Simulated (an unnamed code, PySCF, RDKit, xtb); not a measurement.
# Isomers of C2H8AlClO, a sample narrowed down, part 2 of 3

Which of a sample of isomers of C2H8AlClO is the most stable in the gas at 298.15 K, and what are its properties? The sample is small against all isomers, and the most stable one of this formula need not be in it. One structure proposed beforehand is put among the starts (marked given), to see whether the search confirms or beats it.

xtb, the unnamed code and PySCF; isolated molecules. Earlier steps stand in the parts before.

## (6) Refinement at PBE0-D4/def2-SVP

4 candidates are relaxed at PBE0-D4/def2-SVP (chosen among the lowest in one piece). The first, c352a:

The input, input.yaml:

```yaml
crystal:
  periodic: [false, false, false]
  atoms:
    - {symbol: C, position_ang: [-1.764453, 0.083093, -0.651224]}
    - {symbol: C, position_ang: [1.219435, -1.429557, 0.248293]}
    - {symbol: Al, position_ang: [0.234722, 0.135750, -0.525548]}
    - {symbol: Cl, position_ang: [1.272293, 1.278048, -1.898420]}
    - {symbol: O, position_ang: [0.393316, 1.439436, 0.977748]}
    - {symbol: H, position_ang: [-2.238001, -0.320068, 0.247325]}
    - {symbol: H, position_ang: [-2.231333, 1.054593, -0.843395]}
    - {symbol: H, position_ang: [-2.090016, -0.565175, -1.469043]}
    - {symbol: H, position_ang: [2.252855, -1.218715, 0.541029]}
    - {symbol: H, position_ang: [0.727279, -1.855558, 1.126391]}
    - {symbol: H, position_ang: [1.282048, -2.244312, -0.477591]}
    - {symbol: H, position_ang: [-0.095236, 1.473324, 1.804707]}
    - {symbol: H, position_ang: [1.057490, 2.134340, 0.934528]}
basis:
  gaussian:
    orbitals: def2-SVP
hamiltonian:
  xc: {name: PBE0}
  dispersion: d4
scf:
  lower_state_search: off
relax:
  f_tol: 0.006
```

Run with:

```sh
$ dft run input.yaml --threads 2 --pin off --max-ram 5220MiB --events-out events.jsonl --progress --plain --runs-dir runs
```

Output:

```text
Warning: RAYON_NUM_THREADS=2 ignored (pool sized by the plan → 2); use --threads N
The last accepted step is kept in runs//last_step.txt (removed where the run ends without a failure and the disk answers)
Functional definition: PBE0
  name "PBE0"
  parameter a = 0.25
  parameter kappa = 0.804
  parameter beta = 0.06672455060314922
  exchange = (1 - a)*pbe_x(kappa = kappa, mu = beta*pi^2/3) + a*exact_x
  correlation = pbe_c(beta = beta)
these checks for a lower state are left out or cut short: stability, starts, cluster_reference, orbital_swaps, neighbouring_geometries, increment
1242 factors; integrals over basis functions are off by at most 4.3e-4 eV
mean field evaluation 1: about -23341.8027 eV, gradient 7.1e1 eV
mean field evaluation 2: about -23338.2098 eV, gradient 7.8e1 eV
mean field evaluation 4: about -23352.9852 eV, gradient 2.5e0 eV
mean field evaluation 8: about -23353.0140 eV, gradient 9.4e-2 eV
mean field evaluation 16: about -23353.0140 eV, gradient 1.3e-5 eV
mean field -23353.01403469 eV, -858.2074365333 hartree, gradient 1.2e-6 eV, S^2 0.000000; 0 other end points of the search recorded, 0 dependent functions left out
the calculation of the forces begins
reference -23353.01406362 eV, -858.2074375965 hartree; 29, 29 occupied and 89, 89 virtual orbitals, 1242 factors
relax step   1: F+E_penalty+E_count = -23353.23790445 eV  Δ(F+E_penalty+E_count) = +0.000e0 eV  max|allowed force component| = 1.369e0 eV/Å  Δτ_max = 0.0000 Å  (15 SCF iters, accepted)
these checks for a lower state are left out or cut short: stability, starts, cluster_reference, orbital_swaps, neighbouring_geometries, increment
1242 factors; integrals over basis functions are off by at most 4.3e-4 eV
mean field -23353.13621556 eV, -858.2119265976 hartree, gradient 1.6e-6 eV, S^2 0.000000; 0 other end points of the search recorded, 0 dependent functions left out
the calculation of the forces begins
reference -23353.13624458 eV, -858.2119276642 hartree; 29, 29 occupied and 89, 89 virtual orbitals, 1242 factors
relax step   2: F+E_penalty+E_count = -23353.35929393 eV  Δ(F+E_penalty+E_count) = -1.214e-1 eV  max|allowed force component| = 4.807e-1 eV/Å  Δτ_max = 0.0629 Å  (18 SCF iters, accepted)
these checks for a lower state are left out or cut short: stability, starts, cluster_reference, orbital_swaps, neighbouring_geometries, increment
1242 factors; integrals over basis functions are off by at most 4.2e-4 eV
mean field evaluation 32: about -23353.1535 eV, gradient 1.7e-6 eV
mean field -23353.15345063 eV, -858.2125599747 hartree, gradient 1.7e-6 eV, S^2 0.000000; 0 other end points of the search recorded, 0 dependent functions left out
the calculation of the forces begins
reference -23353.15347954 eV, -858.2125610370 hartree; 29, 29 occupied and 89, 89 virtual orbitals, 1242 factors
relax step   3: F+E_penalty+E_count = -23353.37721067 eV  Δ(F+E_penalty+E_count) = -1.792e-2 eV  max|allowed force component| = 5.863e-1 eV/Å  Δτ_max = 0.1289 Å  (19 SCF iters, accepted)
[... from here on, the SCF cycles and remarks between the steps are left out ...]
relax step   4: F+E_penalty+E_count = -23353.38824410 eV  Δ(F+E_penalty+E_count) = -1.103e-2 eV  max|allowed force component| = 9.572e-1 eV/Å  Δτ_max = 0.1121 Å  (19 SCF iters, accepted)
relax step   5: F+E_penalty+E_count = -23353.41032363 eV  Δ(F+E_penalty+E_count) = -2.208e-2 eV  max|allowed force component| = 7.201e-1 eV/Å  Δτ_max = 0.0659 Å  (18 SCF iters, accepted)
relax step   6: F+E_penalty+E_count = -23353.43636553 eV  Δ(F+E_penalty+E_count) = -2.604e-2 eV  max|allowed force component| = 1.824e-1 eV/Å  Δτ_max = 0.2000 Å  (18 SCF iters, accepted)
relax step   7: F+E_penalty+E_count = -23353.45076789 eV  Δ(F+E_penalty+E_count) = -1.440e-2 eV  max|allowed force component| = 7.000e-2 eV/Å  Δτ_max = 0.1952 Å  (17 SCF iters, accepted)
relax step   8: F+E_penalty+E_count = -23353.45214805 eV  Δ(F+E_penalty+E_count) = -1.380e-3 eV  max|allowed force component| = 2.748e-1 eV/Å  Δτ_max = 0.0819 Å  (18 SCF iters, accepted)
relax step   9: F+E_penalty+E_count = -23353.45395021 eV  Δ(F+E_penalty+E_count) = -1.802e-3 eV  max|allowed force component| = 1.144e-1 eV/Å  Δτ_max = 0.0367 Å  (18 SCF iters, accepted)
relax step  10: F+E_penalty+E_count = -23353.45428770 eV  Δ(F+E_penalty+E_count) = -3.375e-4 eV  max|allowed force component| = 9.279e-2 eV/Å  Δτ_max = 0.0482 Å  (18 SCF iters, accepted)
relax step  11: F+E_penalty+E_count = -23353.45467964 eV  Δ(F+E_penalty+E_count) = -3.919e-4 eV  max|allowed force component| = 5.335e-2 eV/Å  Δτ_max = 0.0191 Å  (19 SCF iters, accepted)
relax step  12: F+E_penalty+E_count = -23353.45467507 eV  Δ(F+E_penalty+E_count) = +4.574e-6 eV  max|allowed force component| = 5.735e-2 eV/Å  Δτ_max = 0.0315 Å  (19 SCF iters, rejected (line search))
relax step  13: F+E_penalty+E_count = -23353.45473306 eV  Δ(F+E_penalty+E_count) = -5.342e-5 eV  max|allowed force component| = 3.425e-2 eV/Å  Δτ_max = 0.0072 Å  (14 SCF iters, accepted)
relax step  14: F+E_penalty+E_count = -23353.45488839 eV  Δ(F+E_penalty+E_count) = -1.553e-4 eV  max|allowed force component| = 1.013e-2 eV/Å  Δτ_max = 0.0064 Å  (14 SCF iters, accepted)
these checks for a lower state are left out or cut short: stability, starts, cluster_reference, orbital_swaps, neighbouring_geometries, increment
1242 factors; integrals over basis functions are off by at most 4.1e-4 eV
mean field -23353.23036181 eV, -858.2153864085 hartree, gradient 1.2e-6 eV, S^2 0.000000; 0 other end points of the search recorded, 0 dependent functions left out
the calculation of the forces begins
reference -23353.23039075 eV, -858.2153874721 hartree; 29, 29 occupied and 89, 89 virtual orbitals, 1242 factors
relax step  15: F+E_penalty+E_count = -23353.45489962 eV  Δ(F+E_penalty+E_count) = -1.123e-5 eV  max|allowed force component| = 3.143e-3 eV/Å  Δτ_max = 0.0028 Å  (12 SCF iters, accepted)
Total energy: -23353.45492856 eV, -858.2236390843 hartree
Atom 0 at    -1.722602     0.084623    -0.559408 Å, force    -0.000162    -0.000075    -0.000013 eV/Å
Atom 1 at     1.228726    -1.527144     0.207574 Å, force    -0.000621     0.000115    -0.000030 eV/Å
Atom 2 at     0.225552     0.054030    -0.339384 Å, force     0.003143    -0.001894     0.000679 eV/Å
Atom 3 at     1.305537     1.411582    -1.667883 Å, force     0.000092     0.000033    -0.000918 eV/Å
Atom 4 at     0.461181     1.398375     1.157008 Å, force    -0.001620     0.000242     0.000219 eV/Å
Atom 5 at    -2.258031    -0.313807     0.320343 Å, force     0.000353    -0.000216     0.000273 eV/Å
Atom 6 at    -2.121007     1.091335    -0.771542 Å, force    -0.000074     0.000273    -0.000035 eV/Å
Atom 7 at    -2.019434    -0.550269    -1.411930 Å, force    -0.000138     0.000429     0.000213 eV/Å
Atom 8 at     2.272029    -1.286337     0.468869 Å, force    -0.000633     0.000999    -0.000251 eV/Å
Atom 9 at     0.771736    -2.028676     1.077367 Å, force    -0.000634     0.000245    -0.000123 eV/Å
Atom 10 at     1.265655    -2.269867    -0.607425 Å, force     0.000045     0.000166    -0.000291 eV/Å
Atom 11 at    -0.364453     1.813411     1.442420 Å, force     0.000182     0.000060     0.000576 eV/Å
Atom 12 at     0.975509     2.087943     0.698792 Å, force     0.000067    -0.000376    -0.000299 eV/Å
Dipole moment:    -0.297844     0.402848     0.684629 e Å
Checks for a lower state left out: stability, starts, cluster_reference, orbital_swaps, neighbouring_geometries, increment
```

Run time: 42 s. Hardware: 2 threads of Arm Neoverse V1, shared host; peak memory 0.24 GiB.

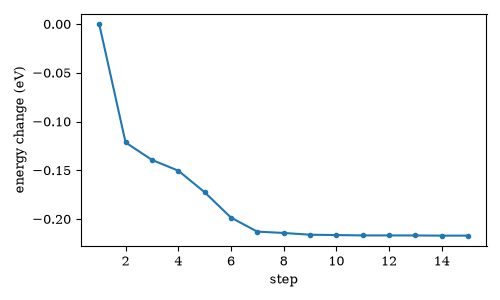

Energy along the run, all evaluated steps.

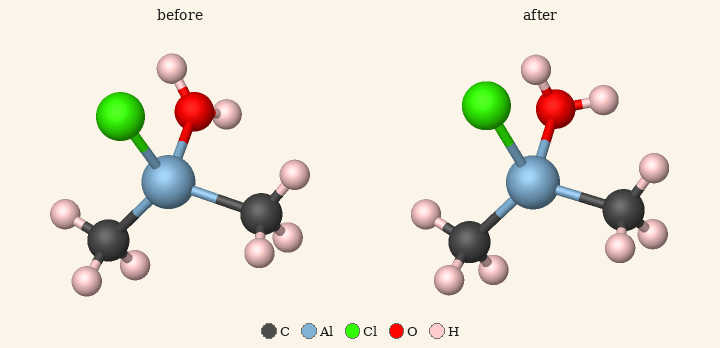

Before and after, at one scale.

After the run. Bond lengths: C1–Al3 1.961 Å, C2–Al3 1.951 Å, Al3–Cl4 2.185 Å, Al3–O5 2.025 Å, C1–H6 1.104 Å, C1–H7 1.103 Å, C1–H8 1.104 Å, C2–H9 1.102 Å, C2–H10 1.103 Å, C2–H11 1.103 Å, O5–H12 0.967 Å, O5–H13 0.975 Å. Some angles: C1–Al3–C2 123.7°, C1–Al3–Cl4 114.4°, C1–Al3–O5 100.8°, C2–Al3–Cl4 114.8°, C2–Al3–O5 105.7°, Cl4–Al3–O5 88.8°, Al3–C1–H6 112.8°, Al3–C1–H7 113.2°, Al3–C1–H8 110.2°, Al3–C2–H9 112.1°.

## (7) After refinement

```
label     spin  r2SCAN-D4/def2-SVP (kcal/mol)  PBE0-D4/def2-SVP, relaxed (kcal/mol)  time
c352a  singlet                            0.0                                   0.0  42 s
c372a  singlet                           15.7                                  13.0  45 s
c372b  singlet                           15.9                                  13.3  48 s
c024a  singlet                           19.1                                  18.7  56 s
```

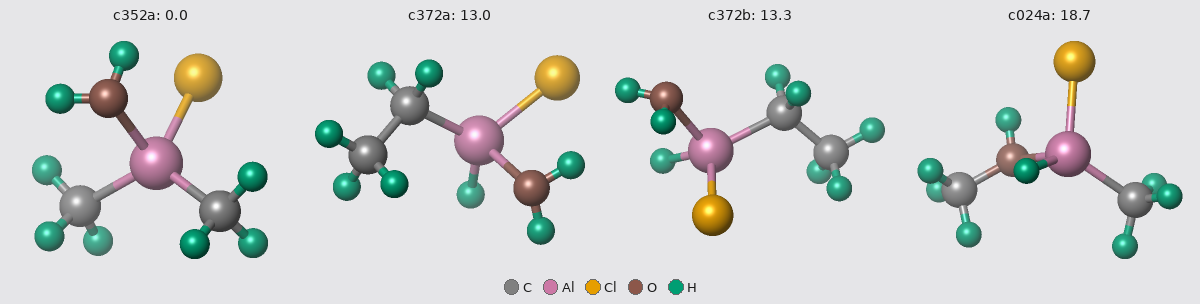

The relaxed structures, with energies at PBE0-D4/def2-SVP in kcal/mol.

## (8) Are they minima? Harmonic frequencies

The lowest few in one piece go on as finalists. In this search the thermal terms come from GFN2-xTB at its own nearest minimum. The first, c352a:

The input, start.xyz:

```xyz
13
c352a
C     -1.722602     0.084623    -0.559408
C      1.228726    -1.527144     0.207574
Al     0.225552     0.054030    -0.339384
Cl     1.305537     1.411582    -1.667883
O      0.461181     1.398375     1.157008
H     -2.258031    -0.313807     0.320343
H     -2.121007     1.091335    -0.771542
H     -2.019434    -0.550269    -1.411930
H      2.272029    -1.286337     0.468869
H      0.771736    -2.028676     1.077367
H      1.265655    -2.269867    -0.607425
H     -0.364453     1.813411     1.442420
H      0.975509     2.087943     0.698792
```

Run with:

```sh
$ xtb start.xyz --gfn 2 --ohess tight
```

Output, shortened:

```text
[...]
         ::                     SUMMARY                     ::
         :::::::::::::::::::::::::::::::::::::::::::::::::::::
         :: total energy             -18.104764254587 Eh    ::
         :: gradient norm              0.000209906534 Eh/a0 ::
         :: HOMO-LUMO gap              6.379977227575 eV    ::
         ::.................................................::
         :: SCC energy               -18.265379085947 Eh    ::
         :: -> isotropic ES            0.068226828021 Eh    ::
         :: -> anisotropic ES          0.009212498526 Eh    ::
         :: -> anisotropic XC          0.000741494321 Eh    ::
         :: -> dispersion             -0.006909422519 Eh    ::
         :: repulsion energy           0.160614831360 Eh    ::
         :: add. restraining           0.000000000000 Eh    ::
         :: total charge               0.000000000000 e     ::
         :::::::::::::::::::::::::::::::::::::::::::::::::::::
[...]
          | TOTAL ENERGY              -18.104764254624 Eh   |
          | TOTAL ENTHALPY            -18.000373563031 Eh   |
          | TOTAL FREE ENERGY         -18.049161281601 Eh   |
          | GRADIENT NORM               0.000209910919 Eh/α |
[...]
```

## (9) Zero-point energy and free-energy terms

As xtb prints them, at 298.15 K, with its own treatment of low modes:

```
label                         SMILES     spin  lowest mode (cm⁻¹)  zero-point (kcal/mol)  G − E (kcal/mol)
c352a  [CH3][Al-]([CH3])([OH2+])[Cl]  singlet                  54                   57.8              34.9
c372a      C[CH2][Al@H-]([OH2+])[Cl]  singlet                 30i                   58.2              36.6
c372b      C[CH2][Al@H-]([OH2+])[Cl]  singlet                  35                   58.2              35.9
c024a        C[OH+][AlH-]([CH3])[Cl]  singlet                  43                   58.6              36.5
```

c372a keeps an imaginary mode, a small one that points to a nearly free motion; the harmonic terms are rough for it.

## (10) Energies at the top level

Single points at CCSD(T)/def2-SVP + MP2/def2-TZVPP - MP2/def2-SVP on the refined geometries decide the order.

c352a, CCSD(T)/def2-SVP:

The input, input.yaml:

```yaml
crystal:
  periodic: [false, false, false]
  atoms:
    - {symbol: C, position_ang: [-1.722602, 0.084623, -0.559408]}
    - {symbol: C, position_ang: [1.228726, -1.527144, 0.207574]}
    - {symbol: Al, position_ang: [0.225552, 0.054030, -0.339384]}
    - {symbol: Cl, position_ang: [1.305537, 1.411582, -1.667883]}
    - {symbol: O, position_ang: [0.461181, 1.398375, 1.157008]}
    - {symbol: H, position_ang: [-2.258031, -0.313807, 0.320343]}
    - {symbol: H, position_ang: [-2.121007, 1.091335, -0.771542]}
    - {symbol: H, position_ang: [-2.019434, -0.550269, -1.411930]}
    - {symbol: H, position_ang: [2.272029, -1.286337, 0.468869]}
    - {symbol: H, position_ang: [0.771736, -2.028676, 1.077367]}
    - {symbol: H, position_ang: [1.265655, -2.269867, -0.607425]}
    - {symbol: H, position_ang: [-0.364453, 1.813411, 1.442420]}
    - {symbol: H, position_ang: [0.975509, 2.087943, 0.698792]}
basis:
  gaussian:
    orbitals: def2-SVP
correlation:
  method: ccsd_t
  frozen_orbitals: {C: 1, H: 0, Al: 5, O: 1, Cl: 5}
```

Run with:

```sh
$ dft run input.yaml --threads 2 --pin off --max-ram 5220MiB --events-out events.jsonl --progress --plain --runs-dir runs
```

Output, shortened:

```text
Warning: RAYON_NUM_THREADS=2 ignored (pool sized by the plan → 2); use --threads N
Functional definition: HF
  name "HF"
[...]
1158 factors; integrals over basis functions are off by at most 1.1e-3 eV
[...]
mean field -23305.39248308 eV, -856.4573767907 hartree, gradient 1.5e-6 eV, S^2 0.000000; 0 other end points of the search recorded, 0 dependent functions left out
13 core orbitals not correlated: weight in the atoms' cores, before any rotation towards them, 1.000 or more for the frozen orbitals, at most 0.000 for the correlated occupied ones
reference -23305.39248308 eV, -856.4573767907 hartree; 16, 16 occupied and 89, 89 virtual orbitals, 1158 factors
second order -18.88071116 eV of doubles, -0.00000000 eV of singles
cycle   1  -19.97654285 eV  change    -1.1e0 eV  update   8.1e-2
[...]
cycle   8  -20.48379747 eV  change   -8.1e-6 eV  update   2.0e-5
perturbative correction -0.46575158 eV, -0.0171160547 hartree
Total energy: -23326.34203213 eV, -857.2272585181 hartree
```

Run time: 14 s. Hardware: 2 threads of Arm Neoverse V1, shared host; peak memory 0.6 GiB.

## (11) c352a at MP2/def2-TZVPP

input.yaml, as its differences from that of step 10:

```diff
@@ -18,5 +18,5 @@
   gaussian:
-    orbitals: def2-SVP
+    orbitals: def2-TZVPP
 correlation:
-  method: ccsd_t
+  method: mp2
   frozen_orbitals: {C: 1, H: 0, Al: 5, O: 1, Cl: 5}
```

Run with:

```sh
$ dft run input.yaml --threads 2 --pin off --max-ram 5220MiB --events-out events.jsonl --progress --plain --runs-dir runs
```

Output, shortened:

```text
Warning: RAYON_NUM_THREADS=2 ignored (pool sized by the plan → 2); use --threads N
[... 2 set-up lines as earlier in the session ...]
[...]
1682 factors; integrals over basis functions are off by at most 1.1e-3 eV
[...]
mean field -23316.90648486 eV, -856.8805085519 hartree, gradient 6.2e-6 eV, S^2 0.000000; 0 other end points of the search recorded, 0 dependent functions left out
13 core orbitals not correlated: weight in the atoms' cores, before any rotation towards them, 1.000 or more for the frozen orbitals, at most 0.000 for the correlated occupied ones
reference -23316.90648486 eV, -856.8805085519 hartree; 16, 16 occupied and 260, 260 virtual orbitals, 1682 factors
second order -24.29746921 eV of doubles, -0.00000000 eV of singles
Total energy: -23341.20395407 eV, -857.7734240759 hartree
```

Wall time 8.1 s (2 threads of Arm Neoverse V1, shared host); peak memory 0.76 GiB.

## (12) c372a at CCSD(T)/def2-SVP

The input, input.yaml:

```yaml
crystal:
  periodic: [false, false, false]
  atoms:
    - {symbol: C, position_ang: [-1.808504, -1.051936, -1.834777]}
    - {symbol: C, position_ang: [-0.383470, -1.306833, -1.340025]}
    - {symbol: Al, position_ang: [-0.277996, -2.296239, 0.345612]}
    - {symbol: Cl, position_ang: [1.579509, -2.103580, 1.459390]}
    - {symbol: O, position_ang: [-1.210659, -1.126004, 1.702216]}
    - {symbol: H, position_ang: [-1.834956, -0.501512, -2.790499]}
    - {symbol: H, position_ang: [-2.363033, -1.991967, -1.994382]}
    - {symbol: H, position_ang: [-2.391722, -0.457047, -1.111353]}
    - {symbol: H, position_ang: [0.189192, -1.862202, -2.105821]}
    - {symbol: H, position_ang: [0.159371, -0.351908, -1.217351]}
    - {symbol: H, position_ang: [-1.073409, -3.653306, 0.617886]}
    - {symbol: H, position_ang: [-1.897244, -1.574995, 2.214513]}
    - {symbol: H, position_ang: [-0.490094, -0.913399, 2.321647]}
basis:
  gaussian:
    orbitals: def2-SVP
correlation:
  method: ccsd_t
  frozen_orbitals: {C: 1, H: 0, Al: 5, O: 1, Cl: 5}
```

Run with:

```sh
$ dft run input.yaml --threads 2 --pin off --max-ram 5220MiB --events-out events.jsonl --progress --plain --runs-dir runs
```

Output, shortened:

```text
Warning: RAYON_NUM_THREADS=2 ignored (pool sized by the plan → 2); use --threads N
[... 2 set-up lines as earlier in the session ...]
[...]
1156 factors; integrals over basis functions are off by at most 1.3e-3 eV
[...]
mean field -23304.90462450 eV, -856.4394483188 hartree, gradient 1.7e-6 eV, S^2 0.000000; 0 other end points of the search recorded, 0 dependent functions left out
13 core orbitals not correlated: weight in the atoms' cores, before any rotation towards them, 1.000 or more for the frozen orbitals, at most 0.000 for the correlated occupied ones
reference -23304.90462450 eV, -856.4394483188 hartree; 16, 16 occupied and 89, 89 virtual orbitals, 1156 factors
second order -18.85397579 eV of doubles, -0.00000000 eV of singles
cycle   1  -19.95485301 eV  change    -1.1e0 eV  update   8.2e-2
[...]
cycle   8  -20.48794520 eV  change    1.2e-6 eV  update   2.1e-5
perturbative correction -0.46909667 eV, -0.0172389846 hartree
Total energy: -23325.86166638 eV, -857.2096054025 hartree
```

Run time: 14 s. Hardware: 2 threads of Arm Neoverse V1, shared host; peak memory 0.6 GiB.

## (13) The ranking

Energies in kcal/mol from c352a; G adds the thermal terms to the CCSD(T)/def2-SVP + MP2/def2-TZVPP - MP2/def2-SVP energy. The columns left of the relaxed level are at the tight-binding geometries.

```
label                         SMILES     spin  GFN2-xTB  HF/STO-3G  r2SCAN-D4/def2-SVP  PBE0-D4/def2-SVP  HF/def2-SVP  MP2/def2-SVP  CCSD(T)/def2-SVP + MP2/def2-TZVPP - MP2/def2-SVP     G  share at equilibrium     T1
c352a  [CH3][Al-]([CH3])([OH2+])[Cl]  singlet       0.0        0.0                 0.0               0.0          0.0           0.0                                               0.0   0.0               100.0 %  0.008
c372b      C[CH2][Al@H-]([OH2+])[Cl]  singlet     -10.3       18.0                15.9              13.3         11.6          12.2                                              14.4  15.4               < 0.1 %  0.008
c372a      C[CH2][Al@H-]([OH2+])[Cl]  singlet     -11.0       17.9                15.7              13.0         11.3          11.9                                              14.1  15.8               < 0.1 %  0.008
c024a        C[OH+][AlH-]([CH3])[Cl]  singlet     -11.8       10.9                19.1              18.7         14.0          19.1                                              20.5  22.1               < 0.1 %  0.008
```

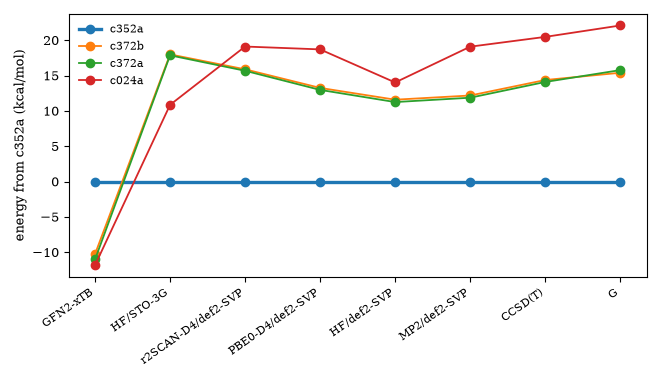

The finalists at each level, measured from c352a.

Lowest found: c352a, `[CH3][Al-]([CH3])([OH2+])[Cl]`, a singlet. Bond lengths: C1–Al3 1.961 Å, C2–Al3 1.951 Å, Al3–Cl4 2.185 Å, Al3–O5 2.025 Å, C1–H6 1.104 Å, C1–H7 1.103 Å, C1–H8 1.104 Å, C2–H9 1.102 Å, C2–H10 1.103 Å, C2–H11 1.103 Å, O5–H12 0.967 Å, O5–H13 0.975 Å. Some angles: C1–Al3–C2 123.7°, C1–Al3–Cl4 114.4°, C1–Al3–O5 100.8°, C2–Al3–Cl4 114.8°, C2–Al3–O5 105.7°, Cl4–Al3–O5 88.8°, Al3–C1–H6 112.8°, Al3–C1–H7 113.2°, Al3–C1–H8 110.2°, Al3–C2–H9 112.1°.

```xyz
13

C    -1.7226    0.0846   -0.5594
C     1.2287   -1.5271    0.2076
Al    0.2256    0.0540   -0.3394
Cl    1.3055    1.4116   -1.6679
O     0.4612    1.3984    1.1570
H    -2.2580   -0.3138    0.3203
H    -2.1210    1.0913   -0.7715
H    -2.0194   -0.5503   -1.4119
H     2.2720   -1.2863    0.4689
H     0.7717   -2.0287    1.0774
H     1.2657   -2.2699   -0.6074
H    -0.3645    1.8134    1.4424
H     0.9755    2.0879    0.6988
```

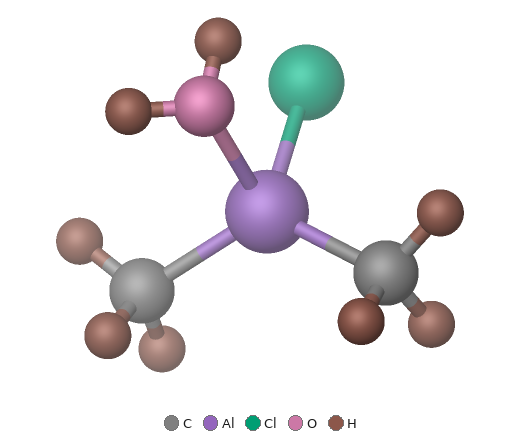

The lowest structure found, seen from a chosen angle (carbon grey, aluminium purple, chlorine teal, oxygen pink, hydrogen brown).

(Part 2 of 3 ends here.)
